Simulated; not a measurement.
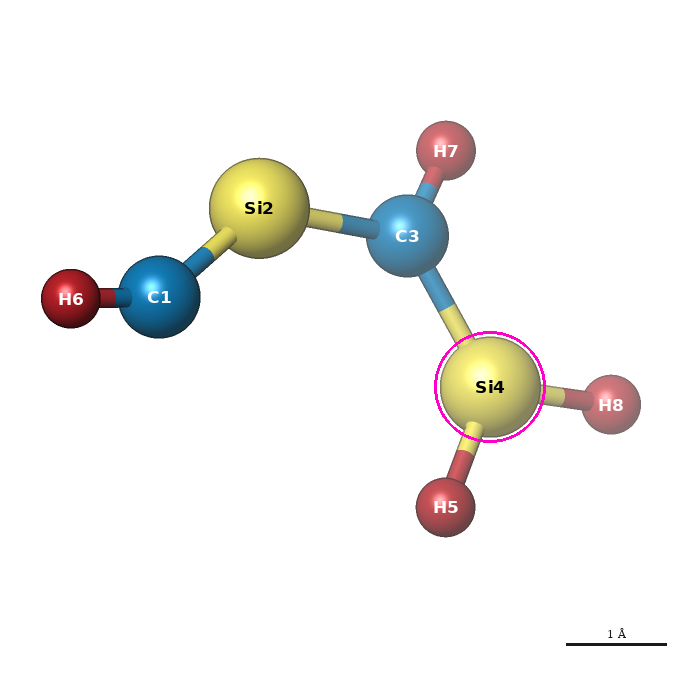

Orthographic view. Distant atoms are faded towards the background colour. The geometry was computed by an optimisation with PBE-D4/def2-SVP. No frequency run is at hand to confirm it as a minimum.

Question: Which atoms are bonded to the circled atom?

Answer: The circled atom is Si4; it is bonded to C3, H5, H8.

Question: Which atom is nearest the viewer?

Answer: H6, 2.1 Å in front of the mean position.

Question: What is the shortest path along bonds from the circled atom to H6?

Answer: Si4–C3–Si2–C1–H6, 4 bonds; through space the two are 5.11 Å apart.

Question: Which two atoms are farthest apart in space?

Answer: H6 and H8, 6.60 Å.

Timing: the run behind this (8 atoms in its input) took 23 s of wall time on 2 threads of Arm Neoverse V2. The host was shared, so the time is rough. The program was a development build.
